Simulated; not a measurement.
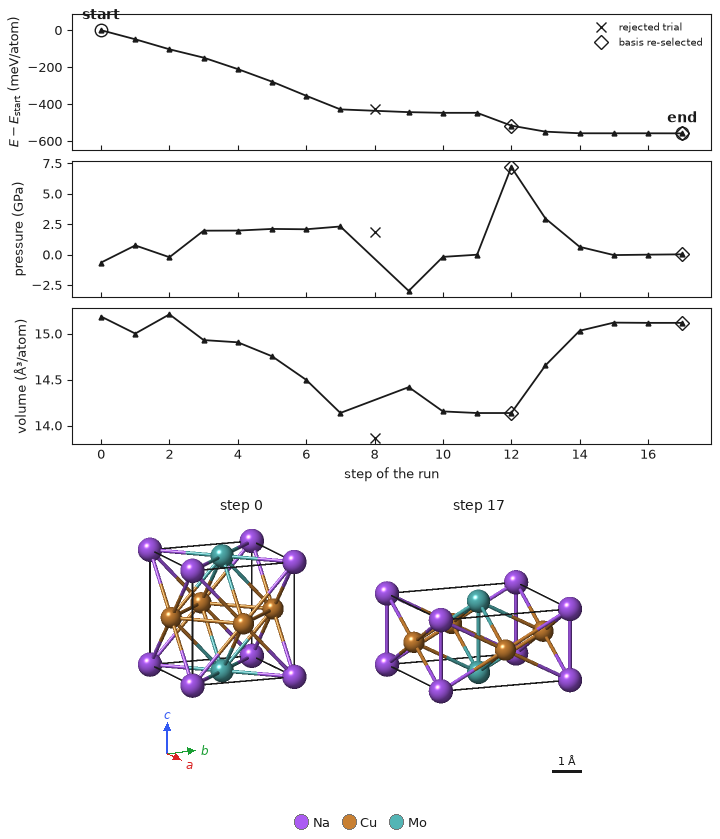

First and last geometry of a relaxation of solid NaCu2Mo (a generated structure, set up in P4/mmm), with the history of the run. Style: ball-and-stick. Shown: the cell of the calculation, slightly off an axis.

Method: DFT PBE, scalar-relativistic, plane waves, PAW.

Input
```yaml
crystal:
  lattice:
    - [3.85101136, 0.0, 0.0]
    - [0.0, 3.85101136, 0.0]
    - [0.0, 0.0, 4.09608589]
  atoms:
    - { symbol: Na, position: [0.0, 0.0, 0.0] }
    - { symbol: Cu, position: [0.5, 0.0, 0.5] }
    - { symbol: Cu, position: [0.0, 0.5, 0.5] }
    - { symbol: Mo, position: [0.5, 0.5, 0.0] }
basis:
  ecutwfc: 420
kpoints:
  mp_grid: { grid: [12, 12, 12] }
hamiltonian:
  xc: pbe
scf:
  occupations: { method: gaussian, width: 0.1 }
output:
  forces: true
  stress: true
  eigenvalues: true
relax:
  adjacent_minimum: "off"
  f_tol: 0.01
  max_steps: 80
  cell: { stress_tol: 0.05 }
```

Launched with:
```bash
dft run input.yaml --threads 1 --pin off --max-ram 2048MiB --backend cpu --events-out ev --progress --plain --runs-dir out
```

**What do the curves and the structures tell?**

It converged. The atoms keep their places relative to the cell (all moves are under 0.005 Å). The volume changes by −0.5 %, with a = b 3.851 → 4.881 Å (+26.8 %), c 4.096 → 2.538 Å (−38.0 %). Among the contacts that change: Na1–Na1 4.096 → 2.538 Å, Cu2–Cu2 4.096 → 2.538 Å, Mo4–Mo4 4.096 → 2.538 Å, Cu2–Cu3 2.723 → 3.452 Å. The space group stays P4/mmm (No. 123). Over 14 accepted moves (17 points after the start) the energy falls by 558 meV per atom. All forces vanish by symmetry, so only the cell relaxes. Pressure: −0.65 GPa at the start and 0.03 GPa at the end. The line search rejected the trial step at point 8 of the run, counted from 0. At 2 points the geometry stayed and the basis and grid were re-selected for the new cell (energy shift of 69.1 meV per atom at most each time).

Run time: the PBE cell relaxation behind this (4 atoms in its input) took 3.2 min on one thread of AMD EPYC 9R45 (Zen 5), with a peak memory of 0.66 GiB. The host was shared, so the time is rough. The program was a development build.
